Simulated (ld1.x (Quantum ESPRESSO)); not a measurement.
# Ni: related potentials compared

One potential is built and tested. Then a few of its settings are changed, to learn what that costs or gains.

Method: ld1.x (Quantum ESPRESSO) 7.5, PBE, scalar-relativistic.

1 further run of the same task is left out (it didn't finish).

## (1) Starting point

Typed settings, in words:

* element: nickel (Ni, Z = 28)
* type: PAW
* frozen core: [Ne] 3s2
* valence charge: 16
* reference configuration: 3p6 3d8 4s0 4p0 (charge +2)
* partial waves: 4s (bound, empty): rcut 1.90, rcutus 2.30 bohr; 4s channel at -0.9 Ry: rcut 1.90, rcutus 2.30 bohr; 3p (bound): rcut 1.15, rcutus 1.35 bohr; 4p (bound, empty): rcut 1.15, rcutus 1.35 bohr; 3d (bound): rcut 1.40, rcutus 1.80 bohr; 3d channel at -0.9 Ry: rcut 1.40, rcutus 1.80 bohr
* local potential: all-electron potential smoothed inside 1.20 bohr (lloc = -2)
* core correction: Bessel-smoothed model core inside 1.44 bohr
* augmentation charge: PSQ, inside the norm-conserving radii

## (2) The first potential

File Ni.in:

```
 &input
   title='Ni', zed=28., rel=1, dft='PBE', iswitch=3,
   config='[Ar] 3d8 4s0 4p0',
   nld=3, rlderiv=2.50, eminld=-9.0, emaxld=5.0, deld=0.04
 /
 &inputp
   pseudotype=3, lpaw=.true., tm=.true., lloc=-2, rcloc=1.20,
   nlcc=.true., new_core_ps=.true., rcore=1.44,
   which_augfun='PSQ', rmatch_augfun_nc=.true.,
   file_pseudopw='Ni.UPF', file_wfcaegen='ae.wfc', file_wfcncgen='nc.wfc', file_beta='beta', file_chi='chi', file_wfcusgen='us.wfc'
 /
6
4S  1  0   0.00   0.00  1.90  2.30  0.0
4S  1  0   0.00  -0.90  1.90  2.30  0.0
3P  2  1   6.00   0.00  1.15  1.35  0.0
4P  3  1   0.00   0.00  1.15  1.35  0.0
3D  3  2   8.00   0.00  1.40  1.80  0.0
3D  3  2   0.00  -0.90  1.40  1.80  0.0
 &test
   configts(1)='3p6 3d8 4s0 4p0'
 /
```

Started as:

```sh
$ ld1.x < Ni.in > Ni.out
```

The output, Ni.out (without the banner and most projector matrices):

```text
     Program LD1 v.7.5
     --------------------------- All-electron run ----------------------------

     Ni
     scalar relativistic calculation

     atomic number is 28.00
     dft =PBE   lsd =0 sic =0 latt =0  beta=0.20 tr2=1.0E-14
     Exchange-correlation= PBE
                           (   1   4   3   4   0   0   0)
     mesh =1195 r(mesh) =  98.77016 a.u. xmin = -7.00 dx = 0.01250
     1 Ry =  13.60569312 eV, c = 137.03599908

     n l     nl                  e(Ry)          e(Ha)          e(eV)
     1 0     1S 1( 2.00)      -605.0465      -302.5232     -8232.0769
     2 0     2S 1( 2.00)       -73.5871       -36.7936     -1001.2036
     2 1     2P 1( 6.00)       -63.5099       -31.7549      -864.0959
     3 0     3S 1( 2.00)        -9.6097        -4.8048      -130.7463
     3 1     3P 1( 6.00)        -6.6955        -3.3477       -91.0968
     3 2     3D 1( 8.00)        -2.0848        -1.0424       -28.3656
     4 0     4S 1( 0.00)        -1.5912        -0.7956       -21.6493
     4 1     4P 1( 0.00)        -1.1041        -0.5520       -15.0218

     final scf error:  1.4E-15 reached in  34 iterations

     Etot =   -3039.116953 Ry,   -1519.558476 Ha,  -41349.292622 eV

     Ekin =    3081.383681 Ry,    1540.691841 Ha,   41924.360760 eV
     Encl =   -7257.101036 Ry,   -3628.550518 Ha,  -98737.889659 eV
     Eh   =    1262.241214 Ry,     631.120607 Ha,   17173.666607 eV
     Exc  =    -125.640812 Ry,     -62.820406 Ha,   -1709.430330 eV

     normalization and overlap integrals

     s(1S/1S) =  1.000000  <r> =   0.0541  <r2> =    0.0039  r(max) =   0.0353
     s(2S/2S) =  1.000000  <r> =   0.2449  <r2> =    0.0708  r(max) =   0.2055
     s(2P/2P) =  1.000000  <r> =   0.2153  <r2> =    0.0569  r(max) =   0.1641
     s(3S/3S) =  1.000000  <r> =   0.7407  <r2> =    0.6338  r(max) =   0.6410
     s(3P/3P) =  1.000000  <r> =   0.7790  <r2> =    0.7163  r(max) =   0.6491
     s(3D/3D) =  1.000000  <r> =   0.9690  <r2> =    1.2282  r(max) =   0.6331
     s(4S/4S) =  1.000000  <r> =   2.3490  <r2> =    6.2677  r(max) =   2.0244
     s(4P/4P) =  1.000000  <r> =   2.8282  <r2> =    9.1203  r(max) =   2.4419

     ------------------------ End of All-electron run ------------------------

     --------------------- Generating PAW atomic setup --------------------

      Generating local potential from pseudized AE potential:
      Matching radius rcloc =   1.2000
      Enforcing V''(0)=0 (lloc=-2)

      Local pseudo, rcloc= 1.213 Estimated cut-off energy=    21.54 Ry

      Computing core charge for nlcc:

       r > 1.44 : true rho core
      Core charge pseudized with two Bessel functions
      Integrated core pseudo-charge :   1.21
      Wfc-us  4S rcutus= 2.323  Estimated cut-off energy=     8.64 Ry
      Wfc-us  4S rcutus= 2.323  Estimated cut-off energy=    10.11 Ry
      Wfc-us  3P rcutus= 1.340  Estimated cut-off energy=    47.21 Ry
      Wfc-us  4P rcutus= 1.340  Estimated cut-off energy=    89.35 Ry
      Wfc-us  3D rcutus= 1.809  Estimated cut-off energy=    36.23 Ry
      Wfc-us  3D rcutus= 1.809  Estimated cut-off energy=    64.15 Ry

     Required augmentation: PSQ   radius:    2.300000

     Q pseudized with Bessel functions
     Expected ecutrho=     338.2918 due to l1=  1   l2=  2

     Estimated PAW energy = -346.611512 Ryd

     The PAW screened D coefficients
     2.18481     1.71117     0.00000     0.00000     0.00000     0.00000
     1.71117     1.34372     0.00000     0.00000     0.00000     0.00000
     0.00000     0.00000    -5.38581    -1.02860     0.00000     0.00000
     0.00000     0.00000    -1.02860    -1.46334     0.00000     0.00000
     0.00000     0.00000     0.00000     0.00000    -2.19875    -1.25279
     0.00000     0.00000     0.00000     0.00000    -1.25279    -2.75096

     The PAW descreened D coefficients (US)
     0.53461     0.35630     0.00000     0.00000     0.00000     0.00000
     0.35630     0.23184     0.00000     0.00000     0.00000     0.00000
     0.00000     0.00000    -1.08743    -1.95584     0.00000     0.00000
     0.00000     0.00000    -1.95584    -3.27323     0.00000     0.00000
     0.00000     0.00000     0.00000     0.00000     4.54473     1.91453
     0.00000     0.00000     0.00000     0.00000     1.91453    -2.23869

     ------------------- End of pseudopotential generation -------------------

     [... the all-electron block is printed once more ...]


     Computing logarithmic derivative in   2.48821
     Computing logarithmic derivative in   2.48821
     Computing the partial wave expansion
     R is outside the sphere for l=    0 j= 0.00
     R is outside the sphere for l=    0 j= 0.00
     R is outside the sphere for l=    1 j= 0.00
     R is outside the sphere for l=    1 j= 0.00
     R is outside the sphere for l=    2 j= 0.00
     R is outside the sphere for l=    2 j= 0.00

     ---------------------- Testing the pseudopotential ----------------------

     Ni
     scalar relativistic calculation

     atomic number is 28.00   valence charge is 16.00
     dft = SLA  PW   PBX  PBC   lsd =0 sic =0 latt =0  beta=0.20 tr2=1.0E-14
     mesh =1195 r(mesh) =  98.77016 xmin = -7.00 dx = 0.01250

     n l     nl             e AE (Ry)        e PS (Ry)    De AE-PS (Ry)
     2 1     3P   1( 6.00)       -6.69549       -6.69549        0.00000
     3 2     3D   1( 8.00)       -2.08483       -2.08483        0.00000
     1 0     4S   1( 0.00)       -1.59120       -1.59120        0.00000
     3 1     4P   1( 0.00)       -1.10409       -1.10408       -0.00001

     eps = 1.3E-15  iter =  4

     Etot =   -3039.116953 Ry,   -1519.558476 Ha,  -41349.292622 eV
     Etotps =  -346.611510 Ry,    -173.305755 Ha,   -4715.889832 eV

     Ekin =     314.521404 Ry,     157.260702 Ha,    4279.281698 eV
     Encl =    -739.787297 Ry,    -369.893649 Ha,  -10065.318945 eV
     Ehrt =     204.295195 Ry,     102.147598 Ha,    2779.577733 eV
     Ecxc =    -125.640811 Ry,     -62.820405 Ha,   -1709.430317 eV
     (Ecc =      -1.203407 Ry,      -0.601703 Ha,     -16.373185 eV)

     ---------------------- End of pseudopotential test ----------------------
```

Wall time 1.9 s (1 thread, shared host). (Generation and the later configuration tests together.)

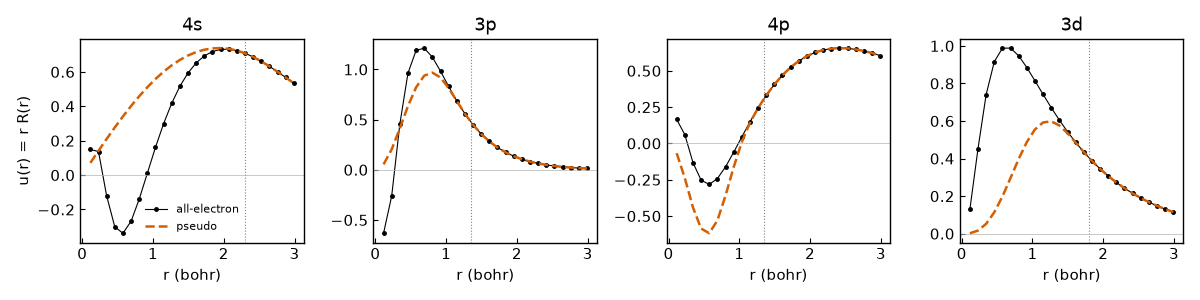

Bound waves of the atom and their pseudo partners (4s, 3p, 4p, 3d), with the matching radii dotted. The curves join 26 sampled radii, too few to resolve the innermost nodes.

## (3) Configuration tests

File Ni.test.in:

```
 &input
   title='Ni', zed=28., rel=1, dft='PBE', iswitch=2,
   config='[Ar] 3d8 4s0 4p0'
 /
 &test
   file_pseudo='Ni.UPF', nconf=8,
   configts(1)='3p6 3d8 4s0 4p0',
   configts(2)='3p6 3d8 4s2 4p0',
   configts(3)='3p6 3d8 4s1 4p0',
   configts(4)='3p6 3d7 4s0 4p0',
   configts(5)='3p6 3d9 4s1 4p0',
   configts(6)='3p6 3d7 4s2 4p0',
   configts(7)='3p6 3d6 4s0 4p0',
   configts(8)='3p6 3d8.5 4s1.5 4p0'
 /
```

Started as:

```sh
$ ld1.x < Ni.test.in > Ni.test.out
```

Ni.test.out, the pseudopotential blocks, each with the warnings that came before it:

```text
     ---------------------- Testing the pseudopotential ----------------------

     Ni
     scalar relativistic calculation

     atomic number is 28.00   valence charge is 16.00
     dft =SLA  PW   PBX  PBC   lsd =0 sic =0 latt =0  beta=0.20 tr2=1.0E-14
     mesh =1195 r(mesh) =  98.77016 xmin = -7.00 dx = 0.01250

     n l     nl             e AE (Ry)        e PS (Ry)    De AE-PS (Ry)
     2 1     3P   1( 6.00)       -6.69549       -6.69549        0.00000
     3 2     3D   1( 8.00)       -2.08483       -2.08483        0.00000
     1 0     4S   1( 0.00)       -1.59120       -1.59120        0.00000
     3 1     4P   1( 0.00)       -1.10409       -1.10408       -0.00001

     eps = 1.3E-15  iter =  4

     Etot =   -3039.116953 Ry,   -1519.558476 Ha,  -41349.292622 eV
     Etotps =  -346.611510 Ry,    -173.305755 Ha,   -4715.889832 eV

     Ekin =     314.521404 Ry,     157.260702 Ha,    4279.281698 eV
     Encl =    -739.787297 Ry,    -369.893649 Ha,  -10065.318945 eV
     Ehrt =     204.295195 Ry,     102.147598 Ha,    2779.577733 eV
     Ecxc =    -125.640811 Ry,     -62.820405 Ha,   -1709.430317 eV
     (Ecc =      -1.203407 Ry,      -0.601703 Ha,     -16.373185 eV)

     ---------------------- End of pseudopotential test ----------------------

     ---------------------- Testing the pseudopotential ----------------------

     Ni
     [...]
     n l     nl             e AE (Ry)        e PS (Ry)    De AE-PS (Ry)
     2 1     3P   1( 6.00)       -5.24690       -5.24776        0.00086
     3 2     3D   1( 8.00)       -0.65222       -0.65300        0.00078
     1 0     4S   1( 2.00)       -0.41473       -0.41473        0.00001
     3 1     4P   1( 0.00)       -0.09004       -0.09002       -0.00002

     eps = 5.6E-15  iter = 15

     Etot =   -3041.077413 Ry,   -1520.538706 Ha,  -41375.966038 eV
     Etotps =  -348.572084 Ry,    -174.286042 Ha,   -4742.564800 eV
     dEtot_ae =      -1.960460 Ry
     dEtot_ps =      -1.960574 Ry,   Delta E=       0.000114 Ry

     [...]
     ---------------------- End of pseudopotential test ----------------------

     ---------------------- Testing the pseudopotential ----------------------

     Ni
     [...]
     n l     nl             e AE (Ry)        e PS (Ry)    De AE-PS (Ry)
     2 1     3P   1( 6.00)       -5.91742       -5.91810        0.00068
     3 2     3D   1( 8.00)       -1.31740       -1.31799        0.00059
     1 0     4S   1( 1.00)       -0.96899       -0.96893       -0.00006
     3 1     4P   1( 0.00)       -0.55731       -0.55727       -0.00003

     eps = 9.7E-15  iter = 10

     Etot =   -3040.392221 Ry,   -1520.196111 Ha,  -41366.643535 eV
     Etotps =  -347.886849 Ry,    -173.943424 Ha,   -4733.241707 eV
     dEtot_ae =      -1.275269 Ry
     dEtot_ps =      -1.275339 Ry,   Delta E=       0.000071 Ry

     [...]
     ---------------------- End of pseudopotential test ----------------------

     BEWARE! Errors in PS-KS equations
     Warning: n=1, l=0 expected 0 nodes, found 4
     Warning: n=2, l=1 expected 0 nodes, found 1
     Warning: n=3, l=1 expected 1 nodes, found 3
     ---------------------- Testing the pseudopotential ----------------------

     Ni
     [...]
     n l     nl             e AE (Ry)        e PS (Ry)    De AE-PS (Ry)
     2 1     3P   1( 6.00)       -8.13681       -8.41049        0.27368  !
     3 2     3D   1( 7.00)       -3.45909       -3.45909        0.00000
     1 0     4S   1( 0.00)       -2.46040       -2.46040        0.00000
     3 1     4P   1( 0.00)       -1.87049       -1.87049        0.00000

     eps = 2.2E-18  iter =  4

     Etot =   -3036.363194 Ry,   -1518.181597 Ha,  -41311.825830 eV
     Etotps =  -166.098211 Ry,     -83.049105 Ha,   -2259.881282 eV
     dEtot_ae =       2.753758 Ry
     dEtot_ps =     180.513299 Ry,   Delta E=    -177.759540 Ry

     [...]
     ---------------------- End of pseudopotential test ----------------------
```

5 tests gave no usable energy difference (3p6 3d7 4s0 4p0; 3p6 3d9 4s1 4p0; 3p6 3d7 4s2 4p0; 3p6 3d6 4s0 4p0; others); the test run stopped with "negative rho".

Energies count from the reference configuration 3p6 3d8 4s0 4p0; the error is all-electron less pseudo.

```csv
valence configuration,charge,ΔE all-electron (eV),error AE − PS (meV)
3p6 3d8 4s2 4p0,0,-26.673,+1.6
3p6 3d8 4s1 4p0,+1,-17.351,+1.0
```

## (4) Does it scatter like the atom?

Taken from the files of the generation run. The phase is arctan(r·u′/u) with u = r·R, unwrapped, with energies in Ry. A pole is an energy at which the radial function vanishes at the test radius. The pseudo phase is shifted by a multiple of π to meet the all-electron one at the reference energy. Levels narrower than the energy grid can be missing from the poles. n/a: a narrow level or a reset projector energy made the automatic matching unsafe. The last column is the largest difference on the grid between −1 and +1 Ry.

| channel | radius (bohr) | reference (Ry) | poles AE | poles PS | window around the reference with phases within 0.05 rad (Ry) | largest difference near zero (rad) |
| --- | --- | --- | --- | --- | --- | --- |
| s | 2.49 | -1.59 | 0.09 | 0.08, 1.16 | below 1.0 | 0.010 |
| p | 2.49 | -1.10 | 1.19 | 1.19 | n/a | n/a |
| d | 2.49 | -2.08 | -1.99, 3.12 | -1.99, 3.08 | the whole range | 0.004 |

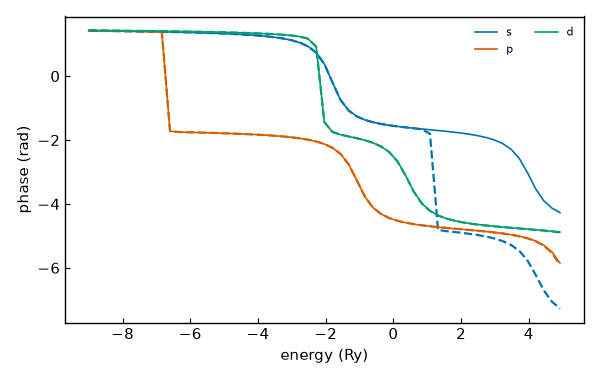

All-electron (solid) and pseudo (dashed) phases against energy.

## (5) Plane-wave convergence, by spherical Bessel functions

A separate test, outside the generator: the pseudo-atom's Hamiltonian at the reference potential is diagonalised in spherical Bessel functions j_l(qr) that vanish at 20 bohr, with q² up to the cutoff.

All-electron valence levels (Ry): 4s -1.5912, 3p -6.6955, 4p -1.1041, 3d -2.0848. The lowest levels of each channel (Ry) by cutoff; the last column sums, over occupied levels, occupation times the distance from the level at 400 Ry. A positive value at high cutoff is not a bound level.

| cutoff (Ry) | s #1 | p #1 | p #2 | d #1 | f #1 | Σ f·Δε (mRy) |
| --- | --- | --- | --- | --- | --- | --- |
| 8 | -1.5911 | -4.6124 | -0.8339 | -1.5600 | -0.2698 | 16697.2 |
| 12 | -1.5911 | -5.6988 | -0.9199 | -1.9012 | -0.2699 | 7449.5 |
| 18 | -1.5912 | -6.3717 | -0.9806 | -2.0486 | -0.2700 | 2233.1 |
| 25 | -1.5912 | -6.6098 | -1.0113 | -2.0774 | -0.2700 | 574.2 |
| 35 | -1.5912 | -6.6835 | -1.0341 | -2.0844 | -0.2700 | 75.9 |
| 40 | -1.5912 | -6.6901 | -1.0418 | -2.0845 | -0.2700 | 35.6 |
| 50 | -1.5912 | -6.6945 | -1.0667 | -2.0847 | -0.2700 | 6.8 |
| 60 | -1.5912 | -6.6947 | -1.0893 | -2.0848 | -0.2700 | 5.6 |
| 80 | -1.5912 | -6.6954 | -1.1032 | -2.0848 | -0.2700 | 1.0 |
| 100 | -1.5912 | -6.6954 | -1.1036 | -2.0848 | -0.2700 | 0.6 |
| 400 | -1.5912 | -6.6955 | -1.1041 | -2.0848 | -0.2700 | 0.0 |

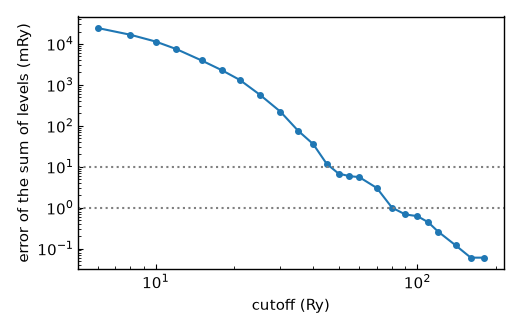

Occupation-weighted error of the valence levels against the cutoff; the dotted lines mark 10 and 1 mRy.

The sum stays within 10 mRy from 50 Ry and within 1 mRy from 80 Ry. The sum leaves out empty levels, which can need more. Ghost test: no level below the all-electron spectrum of its channel (s, p, d, f tested).

(Continued in part 2 of 2.)
